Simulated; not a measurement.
**AlGa3As4: single-point calculation**

- system: AlGa3As4 (I-42m, 8 atoms in the cell)
- method: DFT, r2SCAN, plane waves, PAW

The structure was built on a prototype by a generator; it need not be a known phase. The run did not end well. The geometry comes from this level: r2SCAN. Figures and captions count atoms from 1; the log counts them from 0 in places.

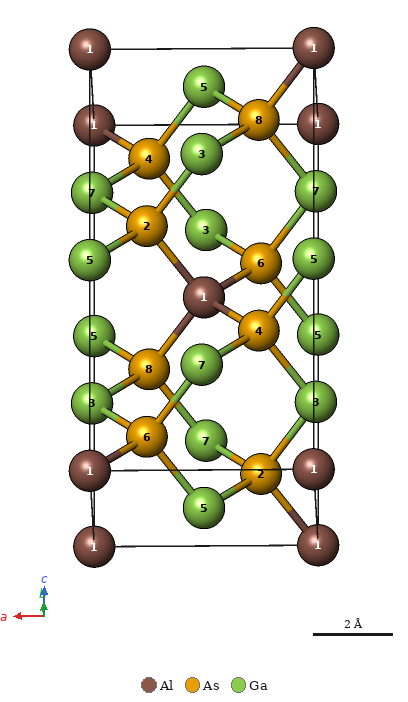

Fig. 1: The structure as given in the input (ball-and-stick view of the cell 2 times as large as that of the calculation, set on its symmetry axes, seen at an oblique angle; atoms are numbered from 1 in the order of the input). An atom can appear more than once, as a periodic image.

**What the run reported**

- outcome: stopped at the time limit
- space group (tolerance 0.01 Å): I-42m (121)
- hardware: 4 threads of Intel Xeon (Granite Rapids), 32 GiB of memory available, shared host
- wall time: 4.6 min (CPU time 18 min)
- peak memory: 5.8 GiB

The run was cut off by its time limit, so the output is incomplete. The program warns: the k-point mesh is coarse for the field response.

**The input**
```yaml
crystal:
  lattice:
    - [-2.8351983275, 2.8351983275, 5.6705050153]
    - [2.8351983275, -2.8351983275, 5.6705050153]
    - [2.8351983275, 2.8351983275, -5.6705050153]
  atoms:
    - { symbol: Al, position: [0.0, 0.0, 0.0] }
    - { symbol: As, position: [0.3748847073, 0.3748847073, 0.5000326767] }
    - { symbol: Ga, position: [0.75, 0.25, 0.5] }
    - { symbol: As, position: [0.1251479694, 0.6251152927, 0.0] }
    - { symbol: Ga, position: [0.5, 0.5, 0.0] }
    - { symbol: As, position: [0.8748520306, 0.8748520306, 0.4999673233] }
    - { symbol: Ga, position: [0.25, 0.75, 0.5] }
    - { symbol: As, position: [0.6251152927, 0.1251479694, 0.0] }
kpoints:
  mp_grid: { grid: [6, 6, 6] }
hamiltonian:
  xc: r2scan
scf:
  occupations: { method: fixed }
dielectric: {}
```

Run as:
```bash
dft run input.yaml --threads 4 --pin off --max-ram 6451MiB --backend cpu --events-out ev --progress --plain --runs-dir out
```

**What the program printed**
```
Engine: dft, x86_64-unknown-linux-gnu
Pseudopotentials: kind: paw
Pseudopotential: Al, paw, valence charge 3, recommended cutoff 500 eV (meta_gga), Al.paw
Pseudopotential: As, paw, valence charge 15, recommended cutoff 500 eV (meta_gga), As.paw
Pseudopotential: Ga, paw, valence charge 13, recommended cutoff 500 eV (meta_gga), Ga.paw
Functional definition: r2SCAN
  parameter k0 = 0.174
  parameter k1 = 0.065
  parameter a1 = 4.9479
  exchange = r2scan_x(k0 = k0, k1 = k1, a1 = a1)
  correlation = r2scan_c
Crystal: 8 atoms, lattice volume = 182.326 Å³
Basis set: ecut = 500 eV, 4589 PW (Γ), exchange–correlation on 216×216×216 points (64 copies of the dense FFT grid, shifted against one another)
Bands: 62, of which v1, the nominal top of the filled ones, is band 51 counted from 1 (50 counted from 0)
Symmetry: 8 space group operations
k-points: 112 of 216 (irreducible under 1 space group operation, time reversal used)
Non-local potential: Al, projectors of the file, l = 0: 2, l = 1: 2, l = 2: 1
Non-local potential: As, projectors of the file, l = 0: 2, l = 1: 2, l = 2: 3, l = 3: 1
Non-local potential: Ga, projectors of the file, l = 0: 2, l = 1: 2, l = 2: 3, l = 3: 1
PAW form: soft (Blöchl's): semilocal exchange-correlation on the pseudo side does not see the compensation charge
PAW frozen core: Al, regenerated for the run's functional (the file was generated under x = pbe(κ = 0.804, μ = 0.2195149727645171), c = pbe(β = 0.06672455060314922))
PAW frozen core: As, regenerated for the run's functional (the file was generated under x = pbe(κ = 0.804, μ = 0.2195149727645171), c = pbe(β = 0.06672455060314922))
PAW frozen core: Ga, regenerated for the run's functional (the file was generated under x = pbe(κ = 0.804, μ = 0.2195149727645171), c = pbe(β = 0.06672455060314922))
PAW one-centre angular grid: Al, 302 points (default); XC on 160 Gauss nodes
PAW one-centre angular grid: As, 590 points (default); XC on 160 Gauss nodes
PAW one-centre angular grid: Ga, 590 points (default); XC on 160 Gauss nodes
Initial density: superposition of atomic densities (neutral atoms: chi_scale 0, normalization atom), corrected by the library's trained network
Initial wavefunctions: pseudopotential atomic-orbital guess
Functional: x = r2scan, c = r2scan; τ floored in thin density (d = 2e-4 eV/Å³)
SCF iter   1: F=—  HF=-31373.447125 eV  |F-HF|=—  |Δ(HF+E_count)|=         —  Δρ=7.03e-3  dr2=4.51e-2  dr2_τ=2.15e-2  ethr=1.77e-3  ⟨swp⟩=5.0  Hψ=21751  notcnv=0  defer=952
preconditioner: auto → Resta (q_TF=auto, 2.477 Å⁻¹)  ε∞=3.2  [insulator: Δε(μ)=1.274 eV  Ē_g=14.484 eV  n_scr=36 (ndim 8)  ℏωp=21.7 eV  f_vac=0.064  ε∞_Penn≈3.2]
SCF iter   2: F=—  HF=-31373.492946 eV  |F-HF|=—  |Δ(HF+E_count)|=   4.58e-2  Δρ=1.98e-3  dr2=6.67e-3  dr2_τ=1.28e-4  ethr=4.42e-5  ⟨swp⟩=3.0  Hψ=14232  notcnv=0  defer=1006
SCF iter   3: F=—  HF=-31373.492059 eV  |F-HF|=—  |Δ(HF+E_count)|=   8.87e-4  Δρ=1.64e-3  dr2=3.03e-3  dr2_τ=1.91e-5  ethr=6.54e-6  ⟨swp⟩=2.0  Hψ=10080  notcnv=0  defer=1007
SCF iter   4: F=—  HF=-31373.492281 eV  |F-HF|=—  |Δ(HF+E_count)|=   2.22e-4  Δρ=4.19e-4  dr2=3.38e-4  dr2_τ=3.64e-6  ethr=2.97e-6  ⟨swp⟩=3.0  Hψ=12320  notcnv=0  defer=1007
SCF iter   5: F=—  HF=-31373.492172 eV  |F-HF|=—  |Δ(HF+E_count)|=   1.09e-4  Δρ=1.13e-4  dr2=2.35e-5  dr2_τ=4.81e-7  ethr=3.32e-7  ⟨swp⟩=2.0  Hψ=12113  notcnv=0  defer=1004
SCF iter   6: F=—  HF=-31373.492181 eV  |F-HF|=—  |Δ(HF+E_count)|=   9.25e-6  Δρ=3.72e-5  dr2=3.91e-6  dr2_τ=4.36e-8  ethr=2.31e-8  ⟨swp⟩=2.8  Hψ=11432  notcnv=0  defer=561
SCF iter   7: F=—  HF=-31373.492178 eV  |F-HF|=—  |Δ(HF+E_count)|=   3.81e-6  Δρ=8.41e-6  dr2=2.32e-7  dr2_τ=1.29e-9  ethr=3.83e-9  ⟨swp⟩=2.0  Hψ=8175  notcnv=0  defer=561
SCF iter   8: F=—  HF=-31373.492178 eV  |F-HF|=—  |Δ(HF+E_count)|=   5.31e-8  Δρ=1.58e-6  dr2=5.56e-9  dr2_τ=7.42e-11  ethr=2.27e-10  ⟨swp⟩=2.2  Hψ=11818  notcnv=0  defer=561
SCF iter   9: F=—  HF=-31373.492178 eV  |F-HF|=—  |Δ(HF+E_count)|=   1.53e-9  Δρ=9.34e-7  dr2=1.45e-9  dr2_τ=1.23e-11  ethr=5.45e-12  ⟨swp⟩=2.0  Hψ=12095  notcnv=0  defer=561
SCF iter  10: F=—  HF=-31373.492178 eV  |F-HF|=—  |Δ(HF+E_count)|=  8.77e-10  Δρ=3.37e-7  dr2=2.41e-10  dr2_τ=2.19e-12  ethr=1.43e-12  ⟨swp⟩=2.0  Hψ=9907  notcnv=0  defer=561
SCF iter  11: F=-31373.492178 eV  HF=-31373.492178 eV  |F-HF|=7.28e-12  |Δ(HF+E_count)|=  5.82e-11  Δρ=8.52e-8  dr2=1.58e-11  dr2_τ=1.32e-13  ethr=1.00e-12  ⟨swp⟩=10.2  Hψ=28094  notcnv=0
SCF 1 converged in 11 iterations: F = -31373.492178 eV  dr2 = 1.58e-11
  greatest PAW one-centre occupation: 0.999 electrons in one spin orbital (limit 2), on the As atom at site 3 (counted from 0), in its partial waves of l = 2
```

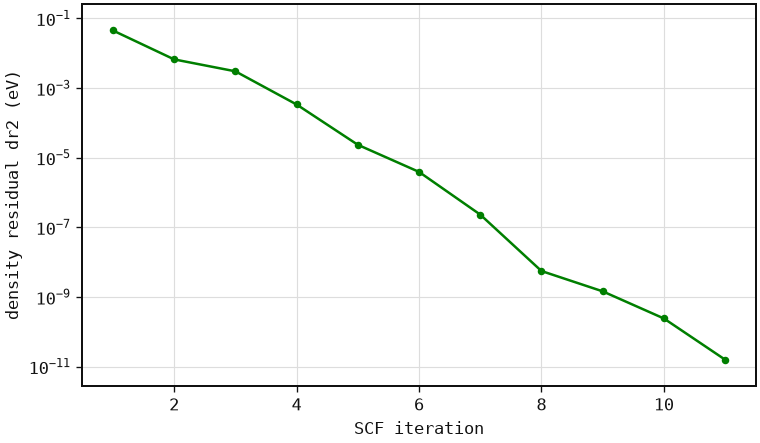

Fig. 2: Convergence of the self-consistent field: density residual dr2 against the SCF iteration. The run ended after 11 iterations.

```
NSCF: frozen V_eff on 4 k-points
DFPT response loops at Γ: preconditioner auto → Resta (q_TF=auto, 2.477 Å⁻¹)  ε∞=6.7 (no band partly filled); β = 1.00, the filter's whole step (`scf.mixing.beta` (0.50) is not read by the response loops at its default; to damp them type it under 1.00, their step now; it binds the ground state too); Broyden in place of MSR1
WARN: field response: the 6×6×6 k-mesh looks too coarse for the field response at k = (0.0000, 0.0000, 0.0000), direct gap 1.338 eV: take ε∞, Z* and everything formed from them as unconverged in the mesh. The response there varies over an interband length of 3.46 Å as this mesh's differences read it, which a coarse mesh reads short; the mesh's real-space period, 34.0 Å, is under 14 times that, 48.5 Å: for the points inside a basis there was no room: the run's memory limit does not hold the making of the basis; else type a denser kpoints.mp_grid, and compare
```
